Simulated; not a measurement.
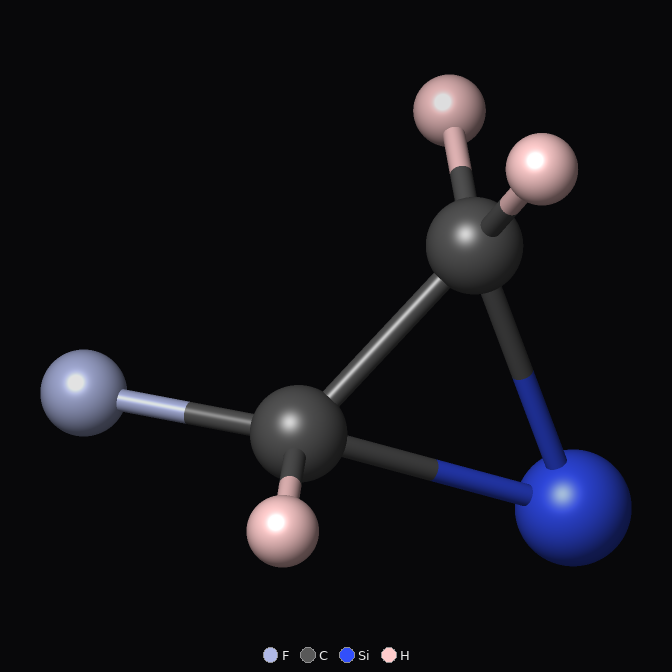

The computed structure is the end point of a PBE-D4/def2-SVP optimisation. No frequency run is at hand to confirm it as a minimum. Method: RKS PBE-D4/def2-SVP.

What does the calculation give?

The species is C2H3FSi.
- dipole moment: 1.53 D
- dispersion correction: −12.7 kJ/mol

Timing: the run behind this (7 atoms in its input) took 15 s on 2 threads of Arm Neoverse V2. The host was shared, and the program was a development build.
